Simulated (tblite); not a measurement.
## Run report: In6As6N7H25Br3 (charge +1), geometry relaxation (part 1 of 2)

- system: In6As6N7H25Br3, charge +1
- method: GFN2-xTB geometry optimisation, core atoms held, gas phase (tblite 0.8.0)

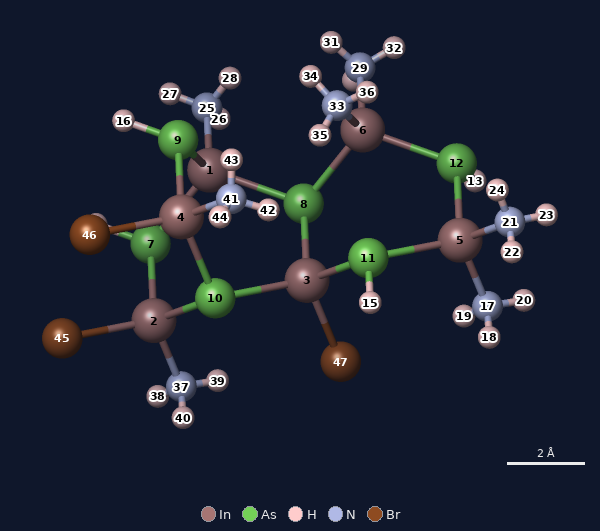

The input geometry (ball-and-stick view, seen at a tilt; atoms are numbered from 1 in the order of the input). Sticks mark near contacts. Bond lengths as drawn: As–H 1.52 Å, As–In 2.62 Å, Br–In 2.62 Å, H–N 1.04 Å and In–N 2.13 Å.

The input:
```
{"job": {"kind": "relax", "xc": "GFN2-xTB", "basis": "xTB"}, "charge": 1, "multiplicity": 1}
In    -1.098200    -2.217800     2.108200
In    -3.240000    -3.454400    -1.389400
In    -1.098200     0.255400    -1.389400
In     1.043700    -3.454400    -1.389400
In     1.043700     3.965100    -1.389400
In     1.043700     1.492000     2.108200
As    -3.240000    -3.454400     1.233800
As    -1.098200     0.255400     1.233800
As     1.043700    -3.454400     1.233800
As    -1.098200    -2.217800    -2.263800
As     1.043700     1.492000    -2.263800
As     1.043700     3.965100     1.233800
H     -0.197400     4.681700     1.740500
H     -3.240000    -4.887400     1.740500
H      1.043700     1.492000    -3.783800
H      1.043700    -4.887400     1.740500
N     -0.695500     4.969200    -2.099400
H     -0.722000     4.984500    -3.136000
H     -1.559600     4.500900    -1.768200
H     -0.722000     5.951700    -1.768200
N      2.782800     4.969200    -2.099400
H      2.809300     4.984500    -3.136000
H      2.809300     5.951700    -1.768200
H      3.646900     4.500900    -1.768200
N     -1.098200    -2.217800     4.238200
H     -1.935800    -1.734200     4.612600
H     -1.098200    -3.185000     4.612600
H     -0.260500    -1.734200     4.612600
N      1.043700     1.492000     4.238200
H      0.076500     1.492000     4.612600
H      1.527300     0.654300     4.612600
H      1.527300     2.329600     4.612600
N      2.782800     0.487900     1.398200
H      3.088500    -0.247000     2.063100
H      2.604900     0.032200     0.483700
H      3.572100     1.149000     1.273400
N     -4.979100    -2.450300    -2.099400
H     -5.843200    -2.918600    -1.768200
H     -5.005600    -1.467800    -1.768200
H     -5.005600    -2.435000    -3.136000
N      2.782800    -2.450300    -2.099400
H      2.604900    -1.436200    -2.224200
H      3.572100    -2.553000    -1.434400
H      3.088500    -2.832200    -3.013900
Br    -3.240000    -5.924500    -2.262700
Br     1.043700    -5.924500    -2.262700
Br    -3.237400     1.490500    -2.262700
```

The first line tells a small driver script what to run in tblite; the rest is the geometry in Å.

Run as:
```bash
OMP_NUM_THREADS=8 python <driver script> task.json out
```

Log:
```
step      E/eV     max force
  0   -1815.92461    2.569
  1   -1816.40665    1.342
  2   -1816.69034    0.770
  3   -1816.97615    0.883
  4   -1817.35910    0.673
  5   -1817.57755    0.715
  6   -1817.92797    0.876
  7   -1818.62567    1.194
  8   -1819.29121    1.450
  9   -1819.71972    1.175
 10   -1820.01150    0.782
 11   -1820.08017    0.691
 12   -1820.11719    0.601
 13   -1820.19899    0.466
 14   -1820.24156    0.368
 15   -1820.26263    0.250
 16   -1820.27277    0.247
 17   -1820.28728    0.252
 18   -1820.30561    0.292
 19   -1820.32838    0.328
 20   -1820.35436    0.367
 21   -1820.38838    0.441
 22   -1820.42834    0.479
 23   -1820.45642    0.298
 24   -1820.46907    0.160
 25   -1820.47235    0.100
 26   -1820.47320    0.094
 27   -1820.47444    0.098
 28   -1820.47654    0.115
 29   -1820.47945    0.117
 30   -1820.48256    0.127
 31   -1820.48610    0.136
 32   -1820.49070    0.125
 33   -1820.49610    0.128
 34   -1820.50026    0.131
 35   -1820.50219    0.123
 36   -1820.50319    0.119
 37   -1820.50458    0.126
 38   -1820.50765    0.150
 39   -1820.51411    0.189
 40   -1820.52576    0.219
 41   -1820.54123    0.253
 42   -1820.55533    0.258
 43   -1820.56486    0.214
 44   -1820.57123    0.153
 45   -1820.57685    0.140
 46   -1820.58014    0.142
 47   -1820.58330    0.150
 48   -1820.58834    0.195
 49   -1820.60251    0.270
 50   -1820.62682    0.323
 51   -1820.65867    0.363
 52   -1820.68796    0.273
 53   -1820.70316    0.231
 54   -1820.70029    0.356
 55   -1820.71431    0.167
 56   -1820.71844    0.134
 57   -1820.72404    0.125
 58   -1820.72588    0.128
 59   -1820.73008    0.158
 60   -1820.73641    0.244
 61   -1820.74474    0.305
 62   -1820.75325    0.220
 63   -1820.76254    0.182
 64   -1820.77041    0.155
 65   -1820.77577    0.125
 66   -1820.77871    0.117
 67   -1820.78011    0.112
 68   -1820.78160    0.108
 69   -1820.78345    0.107
 70   -1820.78518    0.109
 71   -1820.78704    0.107
 72   -1820.78958    0.100
 73   -1820.79347    0.129
 74   -1820.79803    0.160
 75   -1820.80114    0.090
 76   -1820.80229    0.047
 77   -1820.80269    0.047
 78   -1820.80305    0.046
 79   -1820.80379    0.059
 80   -1820.80479    0.080
 81   -1820.80607    0.083
 82   -1820.80778    0.079
 83   -1820.81036    0.114
 84   -1820.81403    0.119
 85   -1820.81784    0.100
 86   -1820.82022    0.078
 87   -1820.82128    0.071
 88   -1820.82185    0.063
 89   -1820.82257    0.056
 90   -1820.82357    0.069
 91   -1820.82489    0.085
 92   -1820.82652    0.085
 93   -1820.82870    0.123
 94   -1820.83165    0.152
 95   -1820.83577    0.167
 96   -1820.84131    0.172
 97   -1820.84860    0.203
 98   -1820.85383    0.140
 99   -1820.85572    0.090
100   -1820.85653    0.051
101   -1820.85694    0.036
102   -1820.85757    0.041
103   -1820.85824    0.052
104   -1820.85914    0.054
105   -1820.86011    0.065
106   -1820.86159    0.083
107   -1820.86411    0.098
108   -1820.86804    0.129
109   -1820.87218    0.121
110   -1820.87464    0.062
111   -1820.87547    0.039
112   -1820.87583    0.035
113   -1820.87610    0.047
114   -1820.87635    0.025
115   -1820.87659    0.033
116   -1820.87688    0.033
117   -1820.87731    0.046
118   -1820.87808    0.061
119   -1820.87908    0.068
120   -1820.88034    0.074
121   -1820.88167    0.071
122   -1820.88294    0.066
123   -1820.88390    0.062
124   -1820.88443    0.063
125   -1820.88477    0.060
126   -1820.88512    0.058
127   -1820.88555    0.057
128   -1820.88605    0.059
129   -1820.88675    0.068
130   -1820.88775    0.089
131   -1820.88918    0.105
132   -1820.89086    0.113
133   -1820.89210    0.068
134   -1820.89262    0.050
135   -1820.89289    0.032
136   -1820.89308    0.027
137   -1820.89334    0.032
138   -1820.89352    0.026
139   -1820.89385    0.032
140   -1820.89427    0.046
141   -1820.89487    0.052
142   -1820.89566    0.061
143   -1820.89665    0.057
144   -1820.89761    0.054
145   -1820.89823    0.037
146   -1820.89847    0.026
147   -1820.89856    0.016
```

Trajectory as extended XYZ (Å, eV, eV/Å), 10 of the 24 frames kept, from step=0 to step=147:
```
47
Properties=species:S:1:pos:R:3:forces:R:3 step=0 energy=-1815.92461
In   -1.0982   -2.2178    2.1082   -0.0570  -0.9940  -2.8240
In   -3.2400   -3.4544   -1.3894    2.3690  -1.8760   1.0640
In   -1.0982    0.2554   -1.3894   -0.6240  -0.5840  -0.3440
In    1.0437   -3.4544   -1.3894   -2.6250  -2.0280   1.0250
In    1.0437    3.9651   -1.3894   -0.8780  -2.9300   1.2600
In    1.0437    1.4920    2.1082   -3.0660   0.2160  -2.1840
As   -3.2400   -3.4544    1.2338   -1.8240   0.5260   0.8140
As   -1.0982    0.2554    1.2338   -0.3870   0.7320   1.3230
As    1.0437   -3.4544    1.2338    1.9660   0.3650   0.8950
As   -1.0982   -2.2178   -2.2638    0.0300   0.5040  -1.9300
As    1.0437    1.4920   -2.2638    1.3150  -0.0520   0.0080
As    1.0437    3.9651    1.2338    1.3450   1.4710   0.5450
H    -0.1974    4.6817    1.7405   -0.2260  -0.3990  -0.2510
H    -3.2400   -4.8874    1.7405    0.5020   0.0320  -0.2410
H     1.0437    1.4920   -3.7838   -0.2610   0.2360   0.0130
H     1.0437   -4.8874    1.7405   -0.3700   0.1990  -0.3000
N    -0.6955    4.9692   -2.0994   -1.4560   1.3940  -0.8190
H    -0.7220    4.9845   -3.1360   -0.2660   0.0010   0.5600
H    -1.5596    4.5009   -1.7682    0.3740   0.2300  -0.2770
H    -0.7220    5.9517   -1.7682   -0.2600  -0.5050  -0.2350
N     2.7828    4.9692   -2.0994    1.7530   1.3870  -0.8190
H     2.8093    4.9845   -3.1360    0.1740   0.0270   0.5660
H     2.8093    5.9517   -1.7682    0.1960  -0.5270  -0.2350
H     3.6469    4.5009   -1.7682   -0.4630   0.3710  -0.2680
N    -1.0982   -2.2178    4.2382    0.0750   0.1600   2.3800
H    -1.9358   -1.7342    4.6126    0.4650  -0.3750  -0.1460
H    -1.0982   -3.1850    4.6126   -0.0340   0.6180  -0.2150
H    -0.2605   -1.7342    4.6126   -0.5420  -0.4130  -0.0610
N     1.0437    1.4920    4.2382    0.3610  -0.0440   2.5430
H     0.0765    1.4920    4.6126    0.5840   0.0670  -0.1900
H     1.5273    0.6543    4.6126   -0.2990   0.5410  -0.0020
H     1.5273    2.3296    4.6126   -0.3410  -0.4840  -0.0430
N     2.7828    0.4879    1.3982    2.3090  -0.8560  -0.5280
H     3.0885   -0.2470    2.0631   -0.0860   0.1890  -0.4980
H     2.6049    0.0322    0.4837    0.0780   0.1730   0.5070
H     3.5721    1.1490    1.2734   -0.3000  -0.4960  -0.0220
N    -4.9791   -2.4503   -2.0994   -1.6690   0.9360  -0.6520
H    -5.8432   -2.9186   -1.7682    0.4240   0.3020  -0.2400
H    -5.0056   -1.4678   -1.7682   -0.0640  -0.4510  -0.2500
H    -5.0056   -2.4350   -3.1360   -0.0660   0.0360   0.5270
N     2.7828   -2.4503   -2.0994    2.0030   1.0840  -0.6910
H     2.6049   -1.4362   -2.2242    0.0940  -0.4090  -0.0930
H     3.5721   -2.5530   -1.4344   -0.3650  -0.0070  -0.4780
H     3.0885   -2.8322   -3.0139   -0.1800   0.2080   0.5350
Br   -3.2400   -5.9245   -2.2627   -0.2840   0.6940   0.0270
Br    1.0437   -5.9245   -2.2627    0.3190   0.7220   0.0570
Br   -3.2374    1.4905   -2.2627    0.2560   0.0080   0.1870
47
Properties=species:S:1:pos:R:3:forces:R:3 step=3 energy=-1816.97615
In   -1.0982   -2.2178    2.1082   -0.0480  -0.9570  -2.0950
In   -3.2400   -3.4544   -1.3894    1.8390  -1.6420   0.8100
In   -1.0982    0.2554   -1.3894   -0.6480  -0.4980  -0.4080
In    1.0437   -3.4544   -1.3894   -1.9810  -1.7370   0.7510
In    1.0437    3.9651   -1.3894   -0.7740  -2.0860   0.7580
In    1.0437    1.4920    2.1082   -2.2120  -0.0920  -1.4920
As   -3.2400   -3.4544    1.2338   -1.8380   0.5250   0.8390
As   -1.0982    0.2554    1.2338   -0.4320   0.6980   1.2740
As    1.0437   -3.4544    1.2338    1.9610   0.5350   0.8580
As   -1.0982   -2.2178   -2.2638    0.0310   0.5190  -1.9580
As    1.0437    1.4920   -2.2638    1.2710  -0.0930  -0.0630
As    1.0437    3.9651    1.2338    1.3180   1.4830   0.5520
H    -0.2195    4.6461    1.7183   -0.2750  -0.3500  -0.2140
H    -3.1942   -4.8861    1.7187    0.4810  -0.0400  -0.2200
H     1.0196    1.5125   -3.7824   -0.2620   0.1870   0.0150
H     1.0095   -4.8739    1.7143   -0.3740  -0.0360  -0.2270
N    -0.7735    5.0338   -2.1387    0.1410  -0.1130   0.0610
H    -0.7508    4.9914   -3.1400   -0.3700   0.2210  -0.6170
H    -1.5594    4.5104   -1.7834   -0.5270  -0.0400  -0.0030
H    -0.7518    5.9653   -1.7748   -0.4210   0.7240   0.0100
N     2.8733    5.0373   -2.1415   -0.1490  -0.0790   0.0510
H     2.8312    4.9931   -3.1405    0.3330   0.2250  -0.6440
H     2.8337    5.9648   -1.7740    0.3670   0.7600   0.0320
H     3.6502    4.5168   -1.7792    0.6300  -0.0230   0.0360
N    -1.0965   -2.2109    4.3574   -0.0210  -0.0060  -0.2260
H    -1.9370   -1.7413    4.6266   -0.4490   0.2340   0.5150
H    -1.1008   -3.1771    4.6187   -0.0210  -0.4650   0.4190
H    -0.2613   -1.7425    4.6360    0.4620   0.2330   0.6140
N     1.0583    1.4909    4.3702   -0.0020   0.0230  -0.1250
H     0.0867    1.4972    4.6202   -0.3940   0.0260   0.4490
H     1.5296    0.6549    4.6422    0.3060  -0.4310   0.6750
H     1.5253    2.3321    4.6373    0.2840   0.4550   0.6150
N     2.8995    0.4373    1.3669   -0.1100   0.0140   0.0430
H     3.1041   -0.2670    2.0498    0.4960  -0.5610   0.1620
H     2.6131    0.0289    0.4929    0.1660  -0.2870  -0.4190
H     3.6001    1.1399    1.2625    0.8490   0.1400  -0.1980
N    -5.0610   -2.4020   -2.1324    0.2050  -0.0890   0.0700
H    -5.8505   -2.9099   -1.7765   -0.6120  -0.0630   0.0350
H    -5.0186   -1.4624   -1.7783   -0.2820   0.5970   0.0090
H    -5.0180   -2.4283   -3.1361   -0.2550   0.1400  -0.5470
N     2.8830   -2.3891   -2.1364   -0.1560  -0.0390   0.0340
H     2.6139   -1.4270   -2.2391    0.2010   0.6320  -0.2240
H     3.5869   -2.5540   -1.4445    0.6620   0.0780   0.1860
H     3.0932   -2.8288   -3.0124    0.3220  -0.0770  -0.4870
Br   -3.2400   -5.9245   -2.2627   -0.2640   0.6790   0.0360
Br    1.0437   -5.9245   -2.2627    0.2920   0.6960   0.0620
Br   -3.2374    1.4905   -2.2627    0.2600  -0.0180   0.1950
47
Properties=species:S:1:pos:R:3:forces:R:3 step=5 energy=-1817.57755
In   -1.0982   -2.2178    2.1082   -0.0380  -0.8520  -1.4590
In   -3.2400   -3.4544   -1.3894    1.3540  -1.4080   0.5660
In   -1.0982    0.2554   -1.3894   -0.6450  -0.3970  -0.4430
In    1.0437   -3.4544   -1.3894   -1.3980  -1.4400   0.4900
In    1.0437    3.9651   -1.3894   -0.6620  -1.3040   0.3160
In    1.0437    1.4920    2.1082   -1.4040  -0.3500  -0.8530
As   -3.2400   -3.4544    1.2338   -1.8130   0.4610   0.8840
As   -1.0982    0.2554    1.2338   -0.4720   0.6560   1.2310
As    1.0437   -3.4544    1.2338    1.9460   0.7110   0.8230
As   -1.0982   -2.2178   -2.2638    0.0320   0.5170  -1.9850
As    1.0437    1.4920   -2.2638    1.2210  -0.1220  -0.1600
As    1.0437    3.9651    1.2338    1.2220   1.4910   0.5720
H    -0.2695    4.5739    1.6737   -0.2790  -0.3180  -0.1920
H    -3.0984   -4.8884    1.6739    0.4460  -0.0850  -0.2030
H     0.9683    1.5526   -3.7794   -0.2530   0.1280   0.0260
H     0.9364   -4.8638    1.6643   -0.3840  -0.3140  -0.1430
N    -0.8542    5.1016   -2.1800    0.4220  -0.3580   0.1850
H    -0.8172    5.0204   -3.1895   -0.3910   0.4240  -0.0290
H    -1.6003    4.5226   -1.8038   -0.2930   0.2920  -0.1340
H    -0.8243    6.0344   -1.7865   -0.4980   0.1080  -0.3620
N     2.9682    5.1122   -2.1868   -0.4950  -0.3620   0.2310
H     2.8868    5.0244   -3.1918    0.4290   0.4080   0.0060
H     2.8952    6.0358   -1.7833    0.4670   0.1370  -0.3560
H     3.7028    4.5385   -1.7923    0.3200   0.3420  -0.1930
N    -1.0961   -2.2037    4.4802   -0.0140  -0.0520  -0.7130
H    -1.9679   -1.7340    4.6860    0.2060  -0.0340   0.4960
H    -1.1056   -3.1985    4.6608   -0.0050   0.1310   0.4240
H    -0.2322   -1.7369    4.7146   -0.2150  -0.0580   0.5460
N     1.0756    1.4917    4.5166   -0.0540   0.0450  -0.6760
H     0.0740    1.5051    4.6669    0.2000  -0.0280   0.4880
H     1.5533    0.6286    4.7332   -0.0490   0.2640   0.5890
H     1.5427    2.3645    4.7176   -0.0020  -0.2150   0.5520
N     3.0290    0.3798    1.3329   -0.6340   0.2120   0.1800
H     3.1651   -0.3319    2.0417    0.5550  -0.0160  -0.3000
H     2.6407    0.0035    0.4739    0.5030  -0.0840  -0.0650
H     3.6983    1.1311    1.2340    0.3990  -0.5440  -0.1100
N    -5.1411   -2.3523   -2.1658    0.5270  -0.2760   0.1940
H    -5.9060   -2.9000   -1.7866   -0.2570   0.3240  -0.2100
H    -5.0598   -1.4118   -1.7928   -0.4370   0.1020  -0.2370
H    -5.0560   -2.4075   -3.1754   -0.3870   0.2210  -0.0150
N     2.9894   -2.3214   -2.1777   -0.6000  -0.3460   0.1730
H     2.6458   -1.3700   -2.2749    0.5820   0.0290  -0.1210
H     3.6543   -2.5452   -1.4480    0.2550   0.3790  -0.3260
H     3.1253   -2.8263   -3.0444    0.3160   0.2830  -0.0120
Br   -3.2400   -5.9245   -2.2627   -0.2440   0.6680   0.0510
Br    1.0437   -5.9245   -2.2627    0.2650   0.6710   0.0730
Br   -3.2374    1.4905   -2.2627    0.2570  -0.0440   0.2010
47
Properties=species:S:1:pos:R:3:forces:R:3 step=8 energy=-1819.29121
In   -1.0982   -2.2178    2.1082   -0.0300  -0.5330  -0.7750
In   -3.2400   -3.4544   -1.3894    0.6850  -1.0430   0.2420
In   -1.0982    0.2554   -1.3894   -0.6120  -0.1780  -0.4330
In    1.0437   -3.4544   -1.3894   -0.7040  -1.0340   0.1660
In    1.0437    3.9651   -1.3894   -0.5010  -0.3220  -0.2090
In    1.0437    1.4920    2.1082   -0.4260  -0.6150  -0.1390
As   -3.2400   -3.4544    1.2338   -1.3790  -0.5220   1.0880
As   -1.0982    0.2554    1.2338   -0.5100   0.6780   1.2090
As    1.0437   -3.4544    1.2338    1.6310  -0.2910   1.0380
As   -1.0982   -2.2178   -2.2638    0.0390   0.4810  -2.0460
As    1.0437    1.4920   -2.2638    1.0260  -0.0560  -0.6700
As    1.0437    3.9651    1.2338    0.3070   1.6370   0.7600
H    -0.4891    4.2615    1.4816    0.3980  -0.3860  -0.2540
H    -2.6860   -4.9081    1.4780    0.0490   0.5440  -0.2780
H     0.7427    1.7086   -3.7594   -0.1310  -0.0470   0.2690
H     0.6083   -4.9061    1.4681   -0.1350   0.3610  -0.2400
N    -1.0138    5.2439   -2.2706   -0.7480   0.6190  -0.4070
H    -1.1216    5.2221   -3.3153    0.0860   0.1760   1.1550
H    -1.7861    4.6488   -1.9086    0.4530   0.5300  -0.2310
H    -1.1750    6.2329   -1.9325    0.0700  -1.3410  -0.5460
N     3.1432    5.2670   -2.2716    0.2720   0.3150  -0.1510
H     3.1726    5.2308   -3.3157    0.1670   0.2580   1.1530
H     3.2087    6.2529   -1.9211    0.1310  -1.1620  -0.6210
H     3.9319    4.7097   -1.8933   -0.4570   0.6530  -0.4170
N    -1.0940   -2.1905    4.6867    0.1440   0.1650   0.1020
H    -1.9804   -1.7347    4.9941    1.0890  -0.4960   0.0140
H    -1.1215   -3.2036    4.8985    0.0140   0.8880   0.1060
H    -0.2324   -1.7517    5.0915   -1.2720  -0.5880  -0.1580
N     1.1271    1.5027    4.7984    0.3500  -0.0570  -0.3310
H     0.1076    1.5214    4.9400    0.7970  -0.0540   0.3710
H     1.5954    0.6469    5.1610   -0.6540   1.1270   0.0020
H     1.5811    2.3822    5.1053   -0.5030  -0.9650   0.0900
N     3.2822    0.2688    1.2777    0.0560   0.2220   0.3060
H     3.4963   -0.5191    1.9211    0.1430   0.7370  -0.8020
H     2.8668   -0.0924    0.4090    0.6360   0.1050   0.3220
H     4.0768    0.9293    1.1206   -0.7300  -1.1940   0.0430
N    -5.2726   -2.2596   -2.2262   -0.5080   0.3570  -0.2060
H    -6.1189   -2.7674   -1.8837    0.7310   0.6430  -0.3870
H    -5.3019   -1.2599   -1.9105   -0.1350  -1.0260  -0.4300
H    -5.2747   -2.2843   -3.2701   -0.1060   0.1110   0.9770
N     3.1679   -2.2047   -2.2579   -0.4710  -0.1420   0.3020
H     2.9075   -1.2089   -2.4144    0.7360  -0.8960   0.0520
H     3.9102   -2.4088   -1.5665   -0.4250   0.5410  -0.8550
H     3.3050   -2.7316   -3.1286    0.1590   0.5480   0.4440
Br   -3.2400   -5.9245   -2.2627   -0.2150   0.6780   0.0840
Br    1.0437   -5.9245   -2.2627    0.2330   0.6590   0.0950
Br   -3.2374    1.4905   -2.2627    0.2470  -0.0870   0.1990
```

The GFN2-xTB geometry optimisation behind this (47 atoms in its input) took 22 s of wall time on 8 threads of Arm Neoverse N1, with a peak memory of 0.16 GiB. The host was shared, so the time is rough.
